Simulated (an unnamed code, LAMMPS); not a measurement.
# Free surface of ionic liquid ethylammonium methanesulfonate at 400 K (95 atoms): cheaper and dearer calculations compared, part 3 of 4

Aim: see how far forces, energy and gap of free surface of ionic liquid ethylammonium methanesulfonate at 400 K (95 atoms) move when the settings change, and what each change costs. A setting counts as converged where the r.m.s. difference of forces stays under 1 % of the r.m.s. force.

unnamed code; Kohn-Sham DFT, PBE+D3(BJ), PAW (set soft_2), plane waves.

The cell: 15 C, 5 N, 55 H, 5 S and 15 O. The network of contacts between molecules at the start is that of the classical potential that made the cell. Beside vacuum, support functions can miss their usual error bounds without a warning. Sampling is at Γ alone, for a cell whose shortest periodic width is 9 Å.

So far. Step 4 (Support functions medium): Forces differ from the reference by 5.8 meV/Å r.m.s., 0.48 % of their size, within a tolerance of 1 %; the energy by -4.2 meV/atom. It took 2 min and 17 cycles; the reference's time can't be set against it, since the two runs asked for unlike analyses. Step 5 (Isolated slab (cell lengthened by the program)): Forces differ from the reference by 3.5 meV/Å r.m.s., 0.29 % of their size; the energy by +0.059 meV/atom and the gap by -0.056 eV.

## 6. Functional HSE06+D3(BJ)

HSE06 mixes in a quarter of exact exchange at short range, which counters self-interaction, at a higher cost. Besides, the parameters of the dispersion term change with the functional.

This step: Kohn-Sham DFT, HSE06+D3(BJ), PAW (set soft_2), plane waves (unnamed code).

input.yaml reads:

```yaml
crystal:
  lattice:
    - [8.96413, 0.0, 0.0]
    - [0.0, 8.96413, 0.0]
    - [0.0, 0.0, 21.78341]
  atoms:
    [... the 95 atom lines of step 3 ...]
kpoints:
  mp_grid: { grid: [1, 1, 1] }
hamiltonian:
  xc: hse06
  dispersion: d3bj
scf:
  occupations: { method: fixed }
output:
  forces: true
  populations: intrinsic
  dos:
    method: { smearing: { sigma: 0.08 } }
    de: 0.1
    projected: { site_lists: { C: [C], H: [H], "N": ["N"], O: [O], S: [S] } }
  eigenvalues: true
```

Launch:

```bash
$ dft run input.yaml --threads 4 --pin off --max-ram 8192MiB --backend cpu --events-out ev --progress --plain --runs-dir out
```

Numbers of over 12 decimals in the logs are rounded to 6 here.

What it wrote:

```text
exact exchange: scf.exx.singularity resolves to wigner_seitz, which cuts the screened interaction at the faces of the exchange supercell's Wigner-Seitz cell, so that each pair interacts once, at the shortest of its separations (the periodic images that this leaves out come, [...]
[...]
davidson cushion auto → on  (no smearing: the cushion is to keep the highest requested band from converging to the state above it; pin scf.eigensolver.cushion to override)
Crystal: 95 atoms, lattice volume = 1750.420 Å³
Basis set: ecut = 420 eV, 34105 PW (Γ), exchange–correlation on 120×120×300 points (8 copies of the dense FFT grid, shifted against one another)
Bands: 225, of which v1, the nominal top of the filled ones, is band 130 counted from 1 (129 counted from 0)
Symmetry: 1 space group operations
[...]
k-points: 1
[...]
SCF iter   1: F=—  HF=-19586.892795 eV  |F-HF|=—  |Δ(HF+E_count)|=         —  Δρ=3.79e-3  dr2=3.74e-1  ethr=1.77e-3  ⟨swp⟩=10.0  Hψ=1442  notcnv=0
[...]
iter 5 solved again at ethr=9.61e-8 eV; its pass at ethr=1.33e-6 eV (dr2=2.50e-4 eV) is discarded
SCF iter   5: F=-19586.796627 eV  HF=-19586.796438 eV  |F-HF|=1.89e-4  |Δ(HF+E_count)|=   8.97e-4  Δρ=1.51e-4  dr2=2.52e-4  ethr=9.61e-8  ⟨swp⟩=2.0  Hψ=1234  notcnv=0
SCF 1 stopped early in 5 iterations: F = -19586.796627 eV  dr2 = 2.52e-4
[...]
Exchange kernel: α = 0.2500, screened, ω = 0.2079 Å⁻¹, Wigner–Seitz truncation, v(0) = 905.3552 eV·Å³, q-mesh 1×1×1, nearest image of the exchange supercell L = 8.96 Å, pair-density grid 45×45×108, without the augmentation charges, whose exchange is taken in its separable form (sized by the pseudopotential files, 60×60×150 at the most)
Frozen-core exchange: fock
SCF iter   1: F=—  HF=-19588.470738 eV  |F-HF|=—  |Δ(HF+E_count)|=         —  Δρ=4.71e-3  dr2=3.15e-1  ethr=9.71e-7  ⟨swp⟩=15.0  Hψ=1468  notcnv=0
[...]
SCF iter   6: F=—  HF=-19588.439091 eV  |F-HF|=—  |Δ(HF+E_count)|=   2.00e-3  Δρ=2.02e-4  dr2=6.63e-4  ethr=1.15e-7  ⟨swp⟩=6.0  Hψ=870  notcnv=0
SCF iter   7: F=-19588.438891 eV  HF=-19588.438894 eV  |F-HF|=2.49e-6  |Δ(HF+E_count)|=   1.97e-4  Δρ=4.08e-5  dr2=1.77e-5  ethr=1.15e-7  ⟨swp⟩=5.0  Hψ=809  notcnv=0
SCF 2 stopped early in 7 iterations: F = -19588.438891 eV  dr2 = 1.77e-5
  Residual-converged pass: ⟨swp⟩=4.0  Hψ=600  notcnv=0  max |occ|·‖R‖ = 5.1e-6 eV (tolerance 6.7e-6 eV)  dr2=1.78e-5  dr2_onsite=8.16e-7  max |Δocc| = 0.0e0
[...]
hybrid outer 1: dexx = +8.567e-2 eV, tail = 1.01e-4 eV
[...]
Frozen-core exchange: fock
SCF iter   1: F=—  HF=-19588.437920 eV  |F-HF|=—  |Δ(HF+E_count)|=         —  Δρ=3.93e-5  dr2=1.96e-5  ethr=1.94e-7  ⟨swp⟩=6.0  Hψ=746  notcnv=0
[...]
SCF iter   4: F=-19588.437916 eV  HF=-19588.437916 eV  |F-HF|=7.40e-9  |Δ(HF+E_count)|=   7.56e-8  Δρ=1.08e-6  dr2=1.39e-8  ethr=1.28e-10  ⟨swp⟩=5.0  Hψ=799  notcnv=0
SCF 3 converged in 4 iterations: F = -19588.437916 eV  dr2 = 1.39e-8
[...]
hybrid outer 2: dexx = +1.237e-6 eV, tail = 3.99e-8 eV, Δε = 2.79e-3 eV (about 6.70e-5 eV left of the loop's levels), ΔF = 1.21e-2 eV/Å (tail 9.18e-4)
hybrid SCF converged: 2 outer / 11 inner (+5 warm-up), last move |dexx| = 1.24e-6 eV, tail = 3.99e-8 eV
[...]
Free energy (F): -19588.437916 eV
Frozen-core exchange: fock
[...]
Internal energy: -19588.437916 eV  (E = F + TS)
E sigma→0 (E₀):  -19588.437916 eV
Fermi energy:    -3.688756 eV
[...]
Σ components = -19588.437916   (vs F -19588.437916, Δ=0.00e0)
--- Forces (eV/Å), atoms counted from 1 ---
  atom   1  C      0.03812464    -0.29659276    -2.73703907
  atom   2  C      0.06481630     0.18124344     1.23981488
  atom   3  N     -1.32223627    -0.13009050    -0.77032012
  atom   4  H      1.14938125     2.44503621     1.65255138
[...]
atom  95  H      1.75123994    -0.33929701    -1.00997873
  max |Σ_I F_I| component: 5.48e-4 eV/Å
--- Band table (eV) ---
[...]
--- intrinsic populations: 95 sites ---
  site symbol       q [e]
     0      C      4.5755
     1      C      4.2069
     2      N      5.4692
[...]
94      H      0.8177
  spilling = -0.000000 (of n_electrons = 260.000000)
```

Run time: 2.4 min. Hardware: 4 threads of Arm Neoverse V2, shared host; peak memory 3.3 GiB.

Forces differ from the reference by 308 meV/Å r.m.s., 25 % of their size; the gap by +1.4 eV. It took 2.4 min and 16 cycles; the reference's time can't be set against it, since the two runs asked for unlike analyses.

Read from the output:

```
free energy                                      : -19588.4379 eV
free energy per atom                             : -206.1941 eV/atom
SCF cycles                                       : 16
r.m.s. force component                           : 1.194 eV/Å
longest force                                    : 5.425 eV/Å
Fermi energy                                     : -3.689 eV
gap (highest filled to lowest empty level) : 5.625 eV
```

Length of the force by element:

```
element  coordination  atoms  mean length of the force (eV/Å)  spread  least  most
      C           all     15                             2.54    1.14  0.594  4.37
      H           all     55                             1.28   0.670  0.317  3.17
      N           all      5                             2.74    1.47  0.760  4.96
      O           all     15                             1.74   0.975  0.454  3.65
      S           all      5                             3.32    1.63   1.42  5.43
```

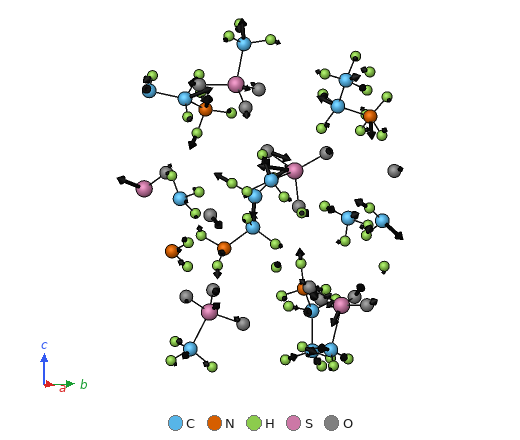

Forces as arrows; the longest in the cell is 5.43 eV/Å. Bonds to atoms that aren't drawn are left out. Some periodic images of atoms are drawn too.

Intrinsic-atomic-orbital charges by element:

```csv
element,coordination,atoms,mean charge (e),spread,least,most
C,all,15,-0.505,0.240,-0.817,-0.194
H,all,55,0.234,0.0702,0.147,0.365
N,all,5,-0.459,0.0135,-0.475,-0.438
O,all,15,-0.992,0.0173,-1.03,-0.964
S,all,5,2.38,0.037,2.33,2.42
```

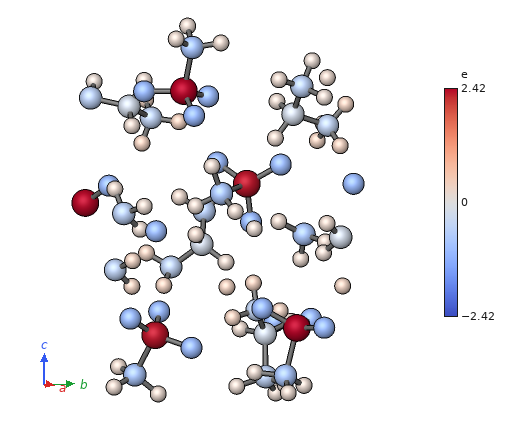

Atoms coloured by intrinsic-atomic-orbital charge. Bonds to atoms that aren't drawn are left out. Some periodic images of atoms are drawn too.

States in the cell by windows of 1 eV, zero at the Fermi level; the larger projections on atomic orbitals stand beside the total:

```csv
from (eV),to (eV),total,O p,C p,H s,N p
-10,-9,8.6,2.1,0.6,1.6,1.4
-9,-8,15.4,1.5,1.9,3.6,6.6
-8,-7,6.1,0.7,1.0,1.1,2.1
-7,-6,24.8,7.5,6.0,2.8,2.4
-6,-5,23.0,6.1,6.8,3.6,2.2
-5,-4,23.4,3.5,11.4,6.5,1.0
-4,-3,21.4,4.9,9.6,5.2,1.1
-3,-2,27.9,15.0,6.3,4.9,0.7
-2,-1,21.5,17.0,2.3,0.9,0.2
-1,0,16.4,14.0,1.4,0.3,0.1
0,1,1.5,1.5,0.0,0.0,0.0
1,5,0.0,0.0,0.0,0.0,0.0
```

The curve was stored every 0.100 eV, coarse against its broadening of 0.08 eV, so these counts are rough.

With fixed occupations the program's Fermi level is the highest filled level; weight inside the gap is the broadening of levels at its edges.

Between -25 and -10 eV lie 70 more states.

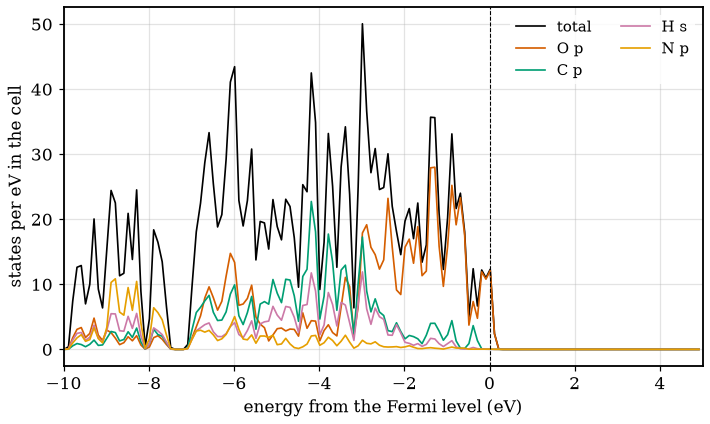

Total and projected density of states, with the broadening of the input.

The levels nearest the highest filled one (over half full), pooled over k-points and spins:

```
level less the highest filled one (eV)  occupation
                                -0.764           2
                                -0.659           2
                                -0.610           2
                                -0.376           2
                                -0.165           2
                                     0           2
                                  5.63           0
                                  5.82           0
                                  6.43           0
                                  7.00           0
                                  7.08           0
                                  7.15           0
```

## 7. Support functions high

The cell is solved in localised support functions.

This step: Kohn-Sham DFT, PBE+D3(BJ), PAW (set soft_2), localised support functions (high) (unnamed code).

input.yaml, the sections that differ from step 6:

```yaml
hamiltonian:
  xc: pbe
  dispersion: d3bj
scf:
  occupations: { method: fixed }
  eigensolver: { kind: { support_functions: { accuracy: high } } }
  mixing: { beta: 0.2 }
  max_iter: 150
output:
  forces: true
  populations: true
  dos:
    method: { smearing: { sigma: 0.1 } }
    de: 0.1
    projected: { site_lists: { C: [C], H: [H], "N": ["N"], O: [O], S: [S] } }
  eigenvalues: true
# crystal, kpoints: as in step 6
```

What it wrote:

```text
Warning: scf.eigensolver.kind.support_functions: disabling space-group detection — the functions' gradient is summed over unrotated k-points, so no spatial operation reduces the k-mesh or symmetrises the density; time reversal is kept, so that k and −k are solved as one point where they differ and the mesh holds both, and exact exchange and, on two spinor components, a DFT+U term hold to it where the run has them: [...]
Warning: basis.ecutwfc = 631 eV, auto-derived: no grid that the accuracy of the support functions lays serves the files at the lower one that their records recommend; a deck with other species or settings can derive another value
settings of this run that can trade accuracy for cost: scf.eigensolver.kind.support_functions [...]
Engine: dft, aarch64-unknown-linux-gnu
Pseudopotentials: kind: paw
Pseudopotential: C, paw, valence charge 4, recommended cutoff 420 eV (normal), C.paw
Pseudopotential: N, paw, valence charge 5, recommended cutoff 420 eV (normal), N.paw
Pseudopotential: H, paw, valence charge 1, recommended cutoff 420 eV (normal), H.paw
Pseudopotential: S, paw, valence charge 6, recommended cutoff 420 eV (normal), S.paw
Pseudopotential: O, paw, valence charge 6, recommended cutoff 420 eV (normal), O.paw
[... 5 lines on functional and potentials left out ...]
Error: memory limit exceeded: the `scf loop` phase needs 9.57 GiB against the run's memory maximum of 8.00 GiB; largest carriers: support functions 6.25 GiB, kept support functions 1.03 GiB, density mixer 0.71 GiB, ion tables 0.53 GiB, unmodelled-tail allowance 0.36 GiB; [...]
with nothing else changed it takes a maximum of at least 9.57 GiB, with nothing to spare, and 10.53 GiB leaves up to a tenth: --max-ram 10.53GiB where that set the maximum, else more of the term that did, and with no share typed, where 10.53 GiB is over 0.88 of the host's memory or its container's limit, [...]
```

The job ended after 6.6 s (4 threads; peak memory 0.68 GiB).

The run ended with an error.

The program's message: “Error: memory limit exceeded: the `scf loop` phase needs 9.57 GiB against the run's memory maximum of 8.00 GiB; largest carriers: support functions 6.25 GiB, kept support functions 1.03 GiB, density m …”

The refusal is over memory: the job needs 9.57 GiB where 8.00 GiB were allowed.

## 8. Support functions high

After the refusal for memory the run is tried again with basis.xc_grid typed, in the hope of saving memory. Against the reference, the basis becomes support functions and the exchange-correlation grid changes.

Changes to input.yaml since step 7:

```diff
@@ -25 +25,3 @@
   eigenvalues: true
+basis:
+  xc_grid: 1
```

What it wrote:

```text
Warning: scf.eigensolver.kind.support_functions: disabling space-group detection — the functions' gradient is summed over unrotated k-points, so no spatial operation reduces the k-mesh or symmetrises the density; time reversal is kept, so that k and −k are solved as one point where they differ and the mesh holds both, and exact exchange and, on two spinor components, a DFT+U term hold to it where the run has them: [...]
Warning: basis.ecutwfc = 631 eV, auto-derived: no grid that the accuracy of the support functions lays serves the files at the lower one that their records recommend; a deck with other species or settings can derive another value
Warning: support functions under the default level of basis.xc_grid: at basis.xc_grid: 1 exchange and correlation are summed on fewer points, where forces can miss the bounds of the functions' level; take no difference of energies between a run at 1 and one at another level, and run at basis.xc_grid: [...]
settings of this run that can trade accuracy for cost: scf.eigensolver.kind.support_functions [...]
Engine: dft, aarch64-unknown-linux-gnu
Pseudopotentials: kind: paw
Pseudopotential: C, paw, valence charge 4, recommended cutoff 420 eV (normal), C.paw
Pseudopotential: N, paw, valence charge 5, recommended cutoff 420 eV (normal), N.paw
Pseudopotential: H, paw, valence charge 1, recommended cutoff 420 eV (normal), H.paw
Pseudopotential: S, paw, valence charge 6, recommended cutoff 420 eV (normal), S.paw
Pseudopotential: O, paw, valence charge 6, recommended cutoff 420 eV (normal), O.paw
[... 5 lines on functional and potentials left out ...]
Error: memory limit exceeded: the `scf loop` phase needs 9.52 GiB against the run's memory maximum of 8.00 GiB; largest carriers: support functions 6.25 GiB, kept support functions 1.03 GiB, density mixer 0.71 GiB, iteration grids 0.44 GiB, unmodelled-tail allowance 0.36 GiB; [...]
with nothing else changed it takes a maximum of at least 9.52 GiB, with nothing to spare, and 10.47 GiB leaves up to a tenth: --max-ram 10.47GiB where that set the maximum, else more of the term that did, and with no share typed, where 10.47 GiB is over 0.88 of the host's memory or its container's limit, [...]
```

Run time: 6.6 s. Hardware: 4 threads; peak memory 0.71 GiB.

The run ended with an error.

The program's message: “Error: memory limit exceeded: the `scf loop` phase needs 9.52 GiB against the run's memory maximum of 8.00 GiB; largest carriers: support functions 6.25 GiB, kept support functions 1.03 GiB, density m …”

The refusal is over memory: the job needs 9.52 GiB where 8.00 GiB were allowed.

## 9. Another setting: crystal.symmetry.detect = false

Changed here: crystal.symmetry.detect = false.

This step: Kohn-Sham DFT, PBE+D3(BJ), PAW (set soft_2), plane waves (unnamed code).

input.yaml, the sections that differ from step 8:

```yaml
crystal:
  lattice:
    - [8.96413, 0.0, 0.0]
    - [0.0, 8.96413, 0.0]
    - [0.0, 0.0, 21.78341]
  atoms:
    [... the 95 atom lines of step 3 ...]
  symmetry: { detect: false }
scf:
  occupations: { method: fixed }
# kpoints, hamiltonian, output: as in step 8
# basis: removed
```

What it wrote:

```text
[...]
Crystal: 95 atoms, lattice volume = 1750.420 Å³
Basis set: ecut = 420 eV, 34105 PW (Γ), exchange–correlation on 120×120×300 points (8 copies of the dense FFT grid, shifted against one another)
Bands: 225, of which v1, the nominal top of the filled ones, is band 130 counted from 1 (129 counted from 0)
Symmetry: 1 space group operations
k-points: 1
[...]
SCF iter   1: F=—  HF=-19587.660668 eV  |F-HF|=—  |Δ(HF+E_count)|=         —  Δρ=3.73e-3  dr2=3.64e-1  ethr=1.77e-3  ⟨swp⟩=5.0  Hψ=852  notcnv=0  defer=93
[...]
SCF iter   8: F=—  HF=-19587.554305 eV  |F-HF|=—  |Δ(HF+E_count)|=   1.14e-6  Δρ=4.67e-6  dr2=2.43e-7  ethr=9.27e-10  ⟨swp⟩=2.0  Hψ=263  notcnv=0  defer=92
SCF iter   9: F=-19587.554305 eV  HF=-19587.554305 eV  |F-HF|=5.08e-9  |Δ(HF+E_count)|=   1.92e-7  Δρ=2.01e-6  dr2=4.84e-8  ethr=3.85e-11  ⟨swp⟩=19.0  Hψ=1793  notcnv=0
SCF 1 converged in 9 iterations: F = -19587.554305 eV  dr2 = 4.84e-8
[...]
SCF converged after 9 iterations
Free energy (F): -19587.554305 eV
[...]
Internal energy: -19587.554305 eV  (E = F + TS)
E sigma→0 (E₀):  -19587.554305 eV
Fermi energy:    -2.483019 eV
[...]
Σ components = -19587.554305   (vs F -19587.554305, Δ=0.00e0)
--- Forces (eV/Å), atoms counted from 1 ---
  atom   1  C      0.05171185    -0.22090746    -2.70128768
  atom   2  C      0.08459269     0.24153931     1.27655653
  atom   3  N     -1.30964393    -0.00007492    -0.72102899
  atom   4  H      1.17252647     2.57026619     1.82257553
[...]
atom  95  H      1.54270999    -0.32060754    -0.82268429
  max |Σ_I F_I| component: 9.60e-5 eV/Å
--- Band table (eV) ---
[...]
--- Löwdin populations: 95 sites ---
  site symbol       q [e]
     0      C      4.5029
     1      C      4.1546
     2      N      5.3645
[...]
94      H      0.8028
  spilling = 0.019050 (of n_electrons = 260.000000)
```

The job ended after 13 s (4 threads; peak memory 1.6 GiB; 48 s of CPU time).

Forces differ from the reference by 0.001 meV/Å r.m.s., 0 % of their size.

Runs without a result: support functions high (refused); support functions high (refused).

## 10. The ladder side by side

Each row is set against the plane-wave reference (Kohn-Sham DFT, PBE+D3(BJ), PAW (set soft_2), plane waves; r.m.s. force component 1.23 eV/Å). Energies are set beside the reference only for runs with its functional, potentials and electron count. Times are for 4 threads of Arm Neoverse V2, shared host. The reference's time includes ELF and grids, which some other runs skip.

| run | Δ force, r.m.s. (meV/Å) | share of r.m.s. force (%) | Δ energy (meV/atom) | Δ gap (eV) | cycles | time | host memory (GiB) |
| --- | --- | --- | --- | --- | --- | --- | --- |
| reference | - | - | - | - | 9 | 13 s | 1.6 |
| support functions medium | 5.84 | 0.477 | -4.24 | 0.0011 | 17 | 2 min | 3.8 |
| isolated slab (cell lengthened by the program) | 3.50 | 0.286 | 0.0589 | -0.0563 | 9 | 33 s | 3.3 |
| functional HSE06+D3(BJ) | 308 | 25.1 | - | 1.44 | 16 | 2.4 min | 3.3 |
| crystal.symmetry.detect = false | 0.001 | 0 | - | 0 | 9 | 13 s | 1.6 |

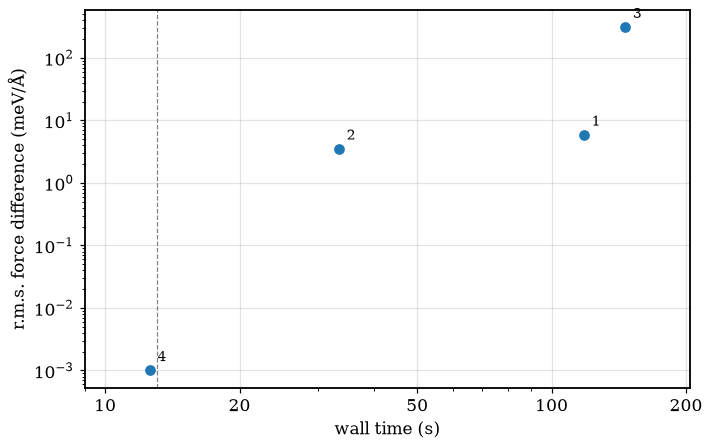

Force difference from the reference against wall time; the dashed line marks the reference's time. Points: 1 support functions medium; 2 isolated slab (cell lengthened by the program); 3 functional HSE06+D3(BJ); 4 crystal.symmetry.detect = false.

(Part 3 of 4 ends here.)

[Logs are printed without paths, hosts, clocks, repeated set-up lines and the standing remarks that a program may print on its own settings, such as how far it seeks lower states.]

[Hosts, paths, dates, database ids (printed as entryN), source tags and the programs' standing remarks are cut or masked in the printed files.]
